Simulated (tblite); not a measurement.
# Frequency calculation, with input and output: C₆H₂F₃ (charge −1)

C₆H₂F₃, charge −1, computed with GFN2-xTB harmonic vibrations, gas phase (tblite 0.8.0).

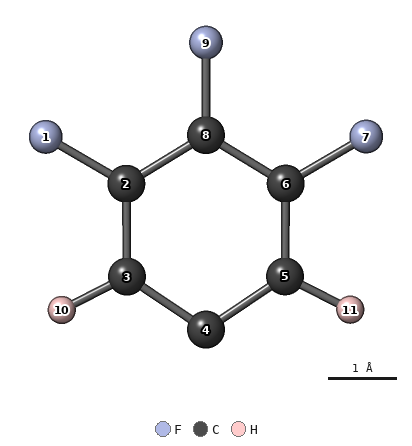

*The structure as given in the input (ball-and-stick view, seen on its broad side; atoms are numbered from 1 in the order of the input).*

**Results in brief**

- outcome: converged
- total energy: −767.2079 eV
- zero-point energy: 36.8880 kcal/mol
- hardware: 1 CPU thread, shared host
- peak memory: 0.79 GiB

**Input file**
```
{"job": {"kind": "ir", "xc": "GFN2-xTB", "basis": "xTB"}, "charge": -1, "multiplicity": 1}
F     -2.092451     1.733209     0.218309
C     -1.044861     0.834470     0.102017
C     -1.288702    -0.516219    -0.029838
C     -0.280465    -1.499456    -0.154647
C      1.017316    -0.939230    -0.130313
C      1.279732     0.408023     0.001290
F      2.583611     0.875422     0.016726
C      0.249822     1.326754     0.121453
F      0.502467     2.672118     0.255423
H     -2.331370    -0.825852    -0.036346
H      1.878252    -1.597940    -0.219263
```

The first line tells a small driver script what to run in tblite; the rest is the geometry in Å.

Command:
```bash
OMP_NUM_THREADS=1 python <driver script> task.json out
```

**The program's output**
```
mode    cm-1     km/mol
  1     136.4      0.34
  2     171.1      0.00
  3     237.4      0.11
  4     266.4      3.03
  5     269.3     31.58
  6     431.0      1.03
  7     448.0      0.52
  8     476.1      4.22
  9     525.4      0.01
 10     537.8     17.63
 11     613.0      0.54
 12     663.5     43.84
 13     772.4     51.72
 14     813.1      9.74
 15     890.8      0.00
 16     909.0    250.02
 17    1044.1     10.76
 18    1094.4     12.21
 19    1215.9     15.40
 20    1235.0     42.07
 21    1242.7    155.72
 22    1346.5     13.25
 23    1428.5     75.40
 24    1526.7     45.08
 25    1533.2      2.04
 26    2984.8    218.53
 27    2991.3     80.81
ZPE 154.341  H(298)-E 176.258  G(298)-E 72.042 kJ/mol  S 349.54 J/(mol K)
```

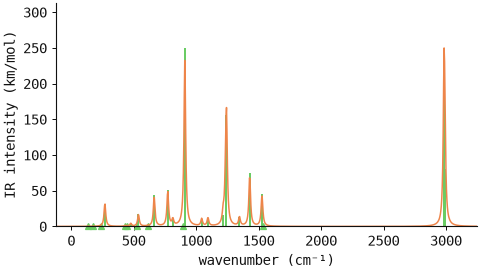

*Harmonic infrared spectrum, unscaled: sticks (degenerate modes added up, dark ones marked on the axis) with a Lorentzian envelope of 16 cm⁻¹ full width, scaled to the tallest stick.*

27 modes from 136 to 2991 cm⁻¹, none imaginary. The strongest line is at 909 cm⁻¹ (250 km/mol).

Time and hardware: the GFN2-xTB harmonic vibrations run behind this (11 atoms in its input) took 0.34 s on one thread of Arm Neoverse V1. The machine was shared with other jobs.
